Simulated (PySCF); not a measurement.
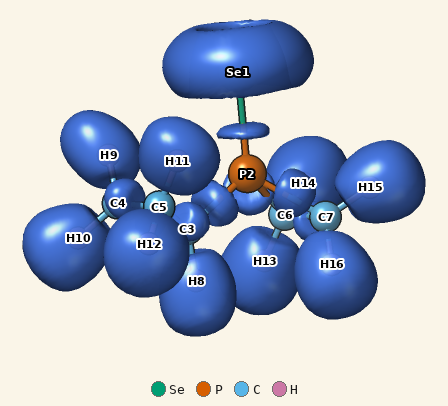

Figure. C₅H₉PSe (SMILES [Se]=P1(C2CC2)CC1). Isosurface of the ELF at 0.8 (blue), seen at a tilt. Core shells and regions of very low density are left out.

Geometry: GFN2-xTB.

Theory: PySCF 2.14.0, CAM-B3LYP/def2-SVPD, SCF density, gas phase.

Input file:

```
{"job": {"kind": "uv", "xc": "CAM-B3LYP", "basis": "def2-SVPD", "nstates": 8, "ntriplets": 3}, "charge": 0, "multiplicity": 1}
Se     0.340993    -1.135889     2.477579
P      0.629341    -0.261513     0.599085
C     -0.798323     0.219904    -0.427656
C     -2.026329     0.666423     0.311445
C     -2.001815    -0.673513    -0.336833
C      2.057111     0.776684     0.157654
C      2.039888    -0.619752    -0.493606
H     -0.542223     0.681153    -1.373257
H     -1.969292     0.699860     1.391174
H     -2.624684     1.452552    -0.124009
H     -1.927921    -1.538467     0.308638
H     -2.583303    -0.837512    -1.231392
H      1.924515     1.627280    -0.497260
H      2.803049     0.936042     0.925284
H      2.778041    -1.324282    -0.133762
H      1.893354    -0.660025    -1.564494
```

Launched as:

```sh
OMP_NUM_THREADS=1 python probes_run.py task.json out
```

Identify the bonds, lone pairs and shells in this picture.

The ELF exceeds this value in four regions between bonded C–C atoms (shared pairs), three regions between bonded C–P atoms (shared pairs), one region between bonded P–Se atoms (shared pairs), nine regions around hydrogen nuclei and one ring or bowl of non-bonding electrons around Se. Along the contacts the grid gives the following. C–C (1.49 Å): the ELF peaks at about 0.90 between the atoms (localised, covalent bonding). C–P (1.82 Å): the ELF peaks at about 0.85 between the atoms (localised, covalent bonding).

Time and hardware: the TDDFT CAM-B3LYP/def2-SVPD run behind this (16 atoms in its input) took 66 s (wall time) on one thread of Arm Neoverse V1, with a peak memory of 1.1 GiB. The host was shared with other jobs.
